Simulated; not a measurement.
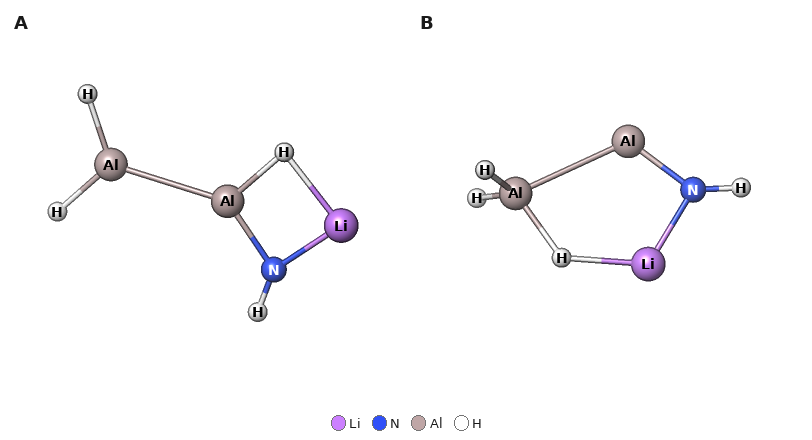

2 stationary structures of one formula. Geometries: PBE0-D4/def2-TZVP. Electronic energies: RHF-CCSD(T) (frozen core)/def2-TZVPP, without zero-point energy. No frequency run is at hand to confirm each as a minimum. Each is one conformer, not always the lowest.

Which structure is the most stable?

Answer. B is lowest (Cs); A lies 21.5 kJ/mol above it.

Give E(B) − E(A) in kJ/mol at these levels too: ωB97M-V/def2-TZVPP; r2SCAN-D4/def2-TZVPP; PBE0-D4/def2-TZVPP; PBE0-D4/def2-TZVP; PBE-D4/def2-TZVPP; RHF-CCSD(T) (frozen core)/def2-TZVPP; B3LYP-D4/def2-TZVPP.

```json
{"level": "ωB97M-V/def2-TZVPP", "E(B) − E(A) (kJ/mol)": "−31.9"}
{"level": "r2SCAN-D4/def2-TZVPP", "E(B) − E(A) (kJ/mol)": "−26.5"}
{"level": "PBE0-D4/def2-TZVPP", "E(B) − E(A) (kJ/mol)": "−23.8"}
{"level": "PBE0-D4/def2-TZVP", "E(B) − E(A) (kJ/mol)": "−23.1"}
{"level": "PBE-D4/def2-TZVPP", "E(B) − E(A) (kJ/mol)": "−30.1"}
{"level": "RHF-CCSD(T) (frozen core)/def2-TZVPP", "E(B) − E(A) (kJ/mol)": "−21.5"}
{"level": "B3LYP-D4/def2-TZVPP", "E(B) − E(A) (kJ/mol)": "−25.3"}
```

Time and hardware: 14 timed runs behind this (inputs of 8 atoms) took 2.5 to 38 s of wall time each (median 5.5 s), on 2 threads of Arm Neoverse V1. For example: PBE-D4/def2-TZVPP (2 runs), 2.5 to 2.6 s each; PBE0-D4/def2-TZVP relaxation, 38 s. The times give a sense of scale, and aren't a controlled comparison. The hosts were shared, and the program was a development build.
